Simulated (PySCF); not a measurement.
# BSiN₃H₈: NMR shielding calculation

System: BSiN₃H₈, SMILES NBN[SiH2]N.
Method: GIAO BHandHLYP/STO-3G NMR shielding, non-relativistic, gas phase (PySCF 2.14.0).

The geometry comes from this level: GFN2-xTB. It belongs to a series of runs on one base structure; here: BHandHLYP/STO-3G; level_shift 0.1. Figures and captions count atoms from 1; the log counts them from 0 in places.

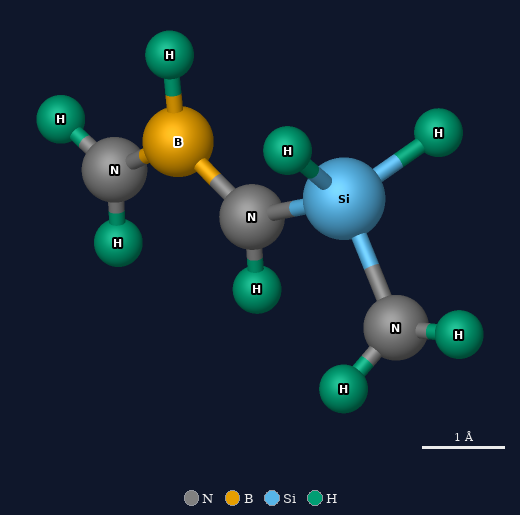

Figure 1. The structure (ball-and-stick view, seen at a tilt). Bond lengths as drawn: B–H 1.17 Å, B–N 1.40 to 1.42 Å, H–N 1.00 to 1.01 Å, H–Si 1.47 Å and N–Si 1.72 to 1.73 Å.

### The input
```
{"job": {"kind": "nmr", "xc": "BHandHLYP", "basis": "STO-3G", "pop": true, "scf": {"level_shift": 0.1}}, "charge": 0, "multiplicity": 1}
N      2.565217     0.776738     0.169564
B      1.324542     0.453342     0.726400
N      0.253577     0.036230    -0.099298
Si    -1.319740    -0.505761     0.354861
N     -2.134224    -0.680244    -1.161383
H      2.763576     0.721692    -0.814985
H      3.354543     1.078553     0.711065
H      1.168517     0.535398     1.884102
H      0.460726    -0.038520    -1.084648
H     -1.909006     0.468784     1.286888
H     -1.334074    -1.852492     0.939224
H     -3.047008    -1.103708    -1.142831
H     -2.151033     0.110474    -1.786688
```

The first line tells a small driver script what to run in PySCF; the rest is the geometry in Å.

Launch command:
```bash
OMP_NUM_THREADS=1 python <driver script> task.json out
```

### Log
```
final grid: 99088 points
cycle   1  E = -477.4744988418  dE =  5.486e-01  |g| = 5.494e-01  |ddm| = 4.315e+00
cycle   2  E = -477.5556699324  dE = -8.117e-02  |g| = 2.696e-01  |ddm| = 1.076e+00
cycle   3  E = -477.5766160961  dE = -2.095e-02  |g| = 2.589e-02  |ddm| = 3.322e-01
cycle   4  E = -477.5768423571  dE = -2.263e-04  |g| = 1.141e-02  |ddm| = 5.145e-02
cycle   5  E = -477.5768835181  dE = -4.116e-05  |g| = 1.410e-03  |ddm| = 1.627e-02
cycle   6  E = -477.5768846186  dE = -1.100e-06  |g| = 3.664e-04  |ddm| = 3.157e-03
cycle   7  E = -477.5768847056  dE = -8.699e-08  |g| = 1.141e-04  |ddm| = 1.053e-03
cycle   8  E = -477.5768847131  dE = -7.524e-09  |g| = 2.746e-05  |ddm| = 2.970e-04
cycle   9  E = -477.5768847136  dE = -4.792e-10  |g| = 4.451e-06  |ddm| = 7.717e-05
level shift removed, Fock matrix diagonalised once more
converged SCF energy = -477.5768847136

GIAO shielding tensors (ppm)
atom      isotropic    diamagn.    paramagn.     s11        s22        s33       span
  0 N      270.706     311.699     -40.993    238.373    286.153    287.593     49.221
  1 B      106.169     198.922     -92.753     75.058    103.194    140.256     65.198
  2 N      305.949     313.835      -7.886    244.661    311.281    361.905    117.244
  3 Si     568.735     866.747    -298.012    528.637    550.763    626.804     98.167
  4 N      341.112     311.461      29.651    300.246    312.063    411.028    110.782
  5 H       31.083      31.094      -0.011     24.327     29.436     39.487     15.161
  6 H       30.675      29.539       1.136     23.959     27.481     40.586     16.628
  7 H       29.879      33.551      -3.672     27.287     30.000     32.349      5.062
  8 H       32.702      34.104      -1.402     22.800     33.202     42.103     19.303
  9 H       30.697      32.295      -1.598     26.417     28.528     37.146     10.729
 10 H       30.660      32.001      -1.341     26.425     28.213     37.341     10.916
 11 H       34.932      30.425       4.506     24.932     30.630     49.232     24.300
 12 H       34.867      31.422       3.445     24.958     32.435     47.209     22.251
```

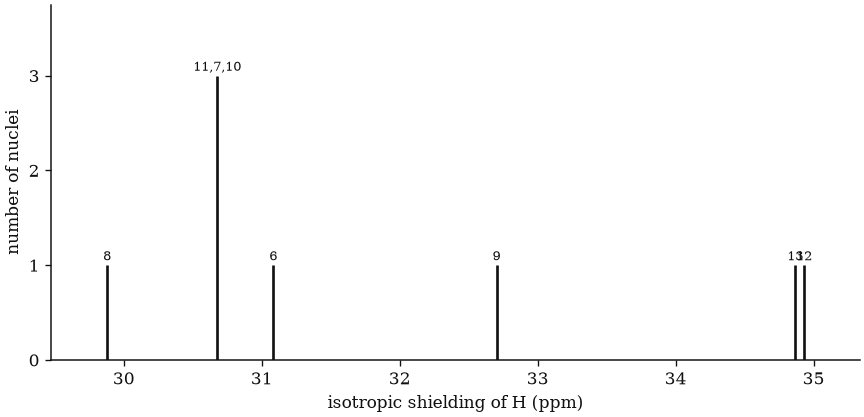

Figure 2. Isotropic shieldings of the hydrogen nuclei in this fixed geometry, labelled by atom number; shielding grows to the right, so chemical shift grows to the left. The least shielded is H8 (29.9 ppm), the most shielded H12 (34.9 ppm).

### Results in brief

- outcome: converged
- total energy: −477.576885 hartree
- HOMO: −5.26 eV
- LUMO: 7.38 eV
- dipole moment: 1.28 D
- isotropic shielding, N: 270.7 to 341.1 ppm
- isotropic shielding, B: 106.2 ppm
- isotropic shielding, Si: 568.7 ppm
- isotropic shielding, H: 29.9 to 34.9 ppm
- hardware: 1 CPU thread, shared host
- wall time: 2.4 s
- peak memory: 0.45 GiB

Settings chosen away from the usual ones: BHandHLYP/STO-3G; level_shift 0.1.

Hardware: one thread of Arm Neoverse V2. The machine was shared with other jobs.
